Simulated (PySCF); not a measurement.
## Run report: CH5NO2, geometry relaxation

- system: CH5NO2, SMILES O=CO.N
- method: PBE0-D3(BJ)/def2-TZVPD geometry optimisation, gas phase (PySCF 2.14.0)

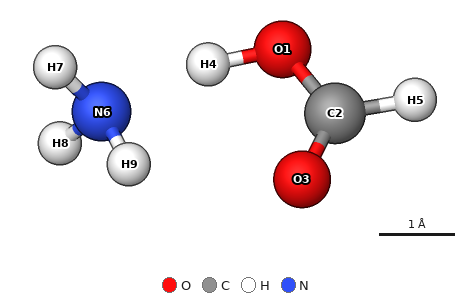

*The input geometry (ball-and-stick view, seen at a tilt; atoms are numbered from 1 in the order of the input).*

## The input
```
{"job": {"xc": "PBE0", "basis": "def2-TZVPD", "d3": "d3bj", "grid": 2, "kind": "geom", "shake": 0.01}, "charge": 0, "multiplicity": 1, "parts": [{"atoms": "0-4", "charge": 0, "multiplicity": 1}, {"atoms": "5-8", "charge": 0, "multiplicity": 1}]}
O      0.712628    -0.917430     0.439229
C     -0.028765     0.063442    -0.084607
O      0.260277     0.744794    -1.034776
H      1.598355    -0.982870    -0.091204
H     -0.976496     0.185172     0.453996
N      2.810262    -0.809905    -1.161467
H      3.710420    -0.502109    -0.785409
H      3.003788    -1.578687    -1.798439
H      2.397054    -0.046110    -1.666908
```

The first line tells a small driver script what to run in PySCF; the rest is the geometry in Å.

Command:
```bash
OMP_NUM_THREADS=1 python <driver script> task.json out
```

## Output
```
step   0  E = -246.17843746  max force = 0.017203
step   1  E = -246.17893948  max force = 0.007383
step   2  E = -246.17927077  max force = 0.009968
step   3  E = -246.17892345  max force = 0.008094
step   4  E = -246.17955520  max force = 0.002199
step   5  E = -246.17959702  max force = 0.000752
step   6  E = -246.17960247  max force = 0.001083
step   7  E = -246.17960655  max force = 0.000697
step   8  E = -246.17960883  max force = 0.000238
optimisation converged
```

## Trajectory as extended XYZ (Å, eV, eV/Å), 9 frames, from step=0 to step=8
```
9
Properties=species:S:1:pos:R:3:forces:R:3 step=0 energy=-6698.85649
O     0.7126   -0.9174    0.4392   -0.2566   0.7027  -0.4187
C    -0.0288    0.0634   -0.0846    0.5726  -0.7599   0.2601
O     0.2603    0.7448   -1.0348    0.1073   0.0490  -0.0567
H     1.5984   -0.9829   -0.0912   -0.5013   0.1037   0.0905
H    -0.9765    0.1852    0.4540   -0.0681  -0.0691   0.1481
N     2.8103   -0.8099   -1.1615    0.8846  -0.4813   0.3912
H     3.7104   -0.5021   -0.7854   -0.3883  -0.0743  -0.1516
H     3.0038   -1.5787   -1.7984   -0.1240   0.1857   0.0491
H     2.3971   -0.0461   -1.6669   -0.2261   0.3435  -0.3120
9
Properties=species:S:1:pos:R:3:forces:R:3 step=1 energy=-6698.87015
O     0.8371   -0.6443    0.6641    0.3067  -0.3173  -0.2744
C     0.1983    0.4227    0.2482   -0.1509   0.3797  -0.0833
O     0.4103    1.0296   -0.7727    0.0086  -0.1373   0.0564
H     1.5244   -0.8989   -0.0314   -0.0169   0.0641   0.2104
H    -0.5814    0.7242    0.9679    0.0474  -0.0438  -0.0219
N     2.6938   -1.0821   -1.3915   -0.2981   0.0936   0.0304
H     3.6839   -0.9160   -1.2701    0.0387   0.0139   0.0477
H     2.5875   -1.8871   -1.9967    0.0064  -0.0094   0.0065
H     2.2963   -0.2783   -1.8733    0.0582  -0.0434   0.0282
9
Properties=species:S:1:pos:R:3:forces:R:3 step=2 energy=-6698.87917
O     0.8814   -0.6645    0.6165   -0.2932   0.1126   0.5126
C     0.2268    0.4114    0.2326    0.2255  -0.2502  -0.2020
O     0.4364    1.0111   -0.7915   -0.1139   0.2282  -0.0224
H     1.5969   -0.8796   -0.0553    0.0700  -0.0949  -0.2331
H    -0.5524    0.6987    0.9579    0.0631  -0.0356  -0.0269
N     2.6418   -1.0683   -1.3685    0.1544   0.0156  -0.0869
H     3.6331   -0.9103   -1.2267   -0.0193   0.0040   0.0336
H     2.5529   -1.8752   -1.9748   -0.0477  -0.0193   0.0356
H     2.2732   -0.2647   -1.8687   -0.0389   0.0396  -0.0105
9
Properties=species:S:1:pos:R:3:forces:R:3 step=3 energy=-6698.86972
O     0.8882   -0.6729    0.6252   -0.0399   0.2319  -0.1062
C     0.2503    0.4018    0.2066   -0.4162   0.1170   0.4039
O     0.4199    1.0381   -0.8029    0.3404  -0.3227  -0.0586
H     1.6037   -0.9176   -0.0385    0.0986  -0.0329  -0.2447
H    -0.5219    0.6799    0.9403   -0.0571   0.0229   0.0365
N     2.6304   -1.0554   -1.3657    0.1985  -0.0721  -0.0605
H     3.6216   -0.9030   -1.2136   -0.0458  -0.0014   0.0068
H     2.5392   -1.8689   -1.9634   -0.0244   0.0140   0.0206
H     2.2691   -0.2530   -1.8724   -0.0541   0.0433   0.0022
9
Properties=species:S:1:pos:R:3:forces:R:3 step=4 energy=-6698.88691
O     0.8835   -0.6703    0.6272   -0.0451   0.0632   0.0591
C     0.2402    0.4022    0.2190   -0.0608  -0.0122   0.0942
O     0.4384    1.0143   -0.8004    0.0620  -0.0402  -0.0303
H     1.5933   -0.9060   -0.0518    0.0349  -0.0194  -0.1131
H    -0.5344    0.6907    0.9465   -0.0227   0.0149  -0.0009
N     2.6371   -1.0558   -1.3693    0.0769  -0.0254  -0.0475
H     3.6271   -0.9029   -1.2164   -0.0177  -0.0003   0.0047
H     2.5413   -1.8702   -1.9648   -0.0086   0.0157   0.0159
H     2.2701   -0.2526   -1.8725   -0.0188   0.0035   0.0180
9
Properties=species:S:1:pos:R:3:forces:R:3 step=5 energy=-6698.88804
O     0.8811   -0.6663    0.6339    0.0086  -0.0075  -0.0328
C     0.2372    0.4046    0.2245   -0.0387  -0.0104   0.0074
O     0.4406    1.0084   -0.7993    0.0138  -0.0018  -0.0087
H     1.5786   -0.9072   -0.0601    0.0312   0.0050   0.0259
H    -0.5416    0.6966    0.9465    0.0075   0.0146   0.0065
N     2.6452   -1.0581   -1.3720   -0.0253  -0.0029  -0.0066
H     3.6344   -0.9032   -1.2199   -0.0068  -0.0009   0.0067
H     2.5455   -1.8709   -1.9678    0.0059   0.0076  -0.0043
H     2.2706   -0.2534   -1.8671    0.0037  -0.0039   0.0058
9
Properties=species:S:1:pos:R:3:forces:R:3 step=6 energy=-6698.88819
O     0.8820   -0.6669    0.6333   -0.0009  -0.0087   0.0014
C     0.2357    0.4019    0.2223    0.0557   0.0188   0.0138
O     0.4445    1.0056   -0.8006   -0.0252   0.0049  -0.0143
H     1.5868   -0.9036   -0.0556   -0.0164  -0.0084   0.0023
H    -0.5399    0.6993    0.9457   -0.0081  -0.0133  -0.0131
N     2.6420   -1.0591   -1.3727   -0.0046   0.0094   0.0115
H     3.6305   -0.9039   -1.2171    0.0004  -0.0004  -0.0015
H     2.5446   -1.8700   -1.9711    0.0003  -0.0016  -0.0039
H     2.2681   -0.2529   -1.8659   -0.0011  -0.0007   0.0039
9
Properties=species:S:1:pos:R:3:forces:R:3 step=7 energy=-6698.88830
O     0.8840   -0.6674    0.6323   -0.0053   0.0153   0.0273
C     0.2401    0.4032    0.2221   -0.0064  -0.0359  -0.0176
O     0.4448    1.0045   -0.8031    0.0030   0.0157  -0.0002
H     1.5880   -0.9066   -0.0562   -0.0051  -0.0018  -0.0132
H    -0.5388    0.6976    0.9432    0.0098   0.0057   0.0022
N     2.6398   -1.0583   -1.3711    0.0102  -0.0016  -0.0001
H     3.6283   -0.9034   -1.2152    0.0005   0.0001   0.0003
H     2.5432   -1.8685   -1.9708   -0.0011  -0.0004  -0.0026
H     2.2666   -0.2517   -1.8640   -0.0056   0.0029   0.0040
9
Properties=species:S:1:pos:R:3:forces:R:3 step=8 energy=-6698.88837
O     0.8843   -0.6670    0.6332   -0.0112   0.0030  -0.0020
C     0.2399    0.4023    0.2205   -0.0013  -0.0013   0.0122
O     0.4451    1.0043   -0.8042    0.0026  -0.0057  -0.0065
H     1.5855   -0.9089   -0.0572    0.0113   0.0016  -0.0011
H    -0.5375    0.6984    0.9423   -0.0001   0.0033  -0.0006
N     2.6404   -1.0582   -1.3704    0.0021  -0.0063  -0.0050
H     3.6290   -0.9031   -1.2152   -0.0014   0.0001   0.0021
H     2.5433   -1.8677   -1.9710    0.0010   0.0028  -0.0024
H     2.2660   -0.2511   -1.8616   -0.0029   0.0024   0.0030
```

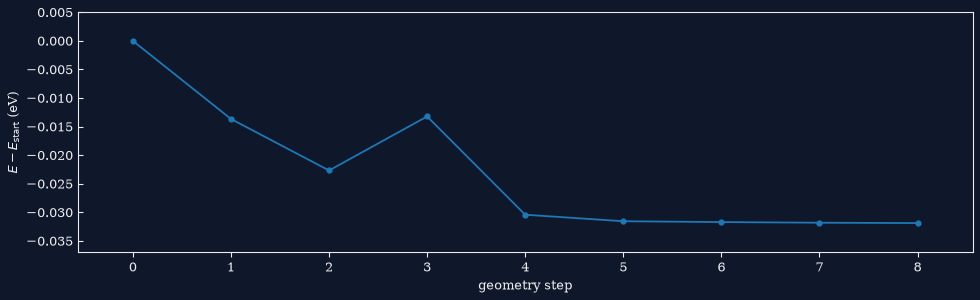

*Progress of the relaxation, step by step (steps are counted from 0).*

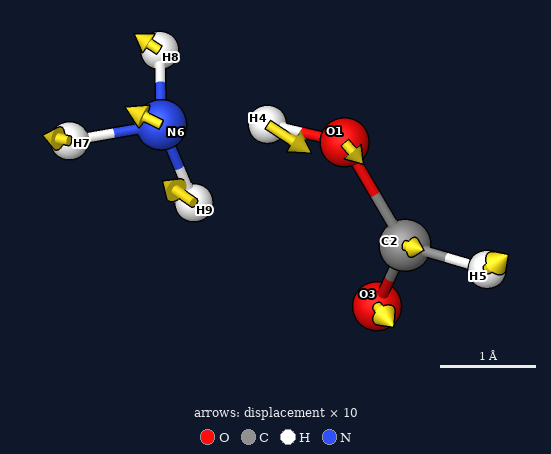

*The starting structure with the displacements as yellow arrows, magnified 10 times (ball-and-stick view, seen at a tilt). The two geometries are laid on each other by the best rigid fit.*

Over 8 geometry steps the energy falls by 0.032 eV. The largest force component goes from 0.88 to 0.012 eV/Å. H4 moves most after the best rigid fit: 0.057 Å. Largest moves by element: H 0.057 Å, N 0.045 Å, O 0.040 Å, C 0.027 Å. Distances before and after: O1–C2 1.336 → 1.315 Å, O1–H4 1.034 → 1.013 Å, N6–H9 1.005 → 1.016 Å, N6–H7 1.023 → 1.013 Å. (Atoms are counted from 1 in the order of the input.)

## Key numbers

| quantity | value |
| --- | --- |
| outcome | converged |
| total energy | −246.179609 hartree |
| dipole moment | 2.81 D |
| point group | Cs |
| hardware | 1 CPU thread, shared host |
| wall time | 84 s |
| peak memory | 0.81 GiB |

Hardware used: one thread of Arm Neoverse V1. The machine was shared with other jobs.
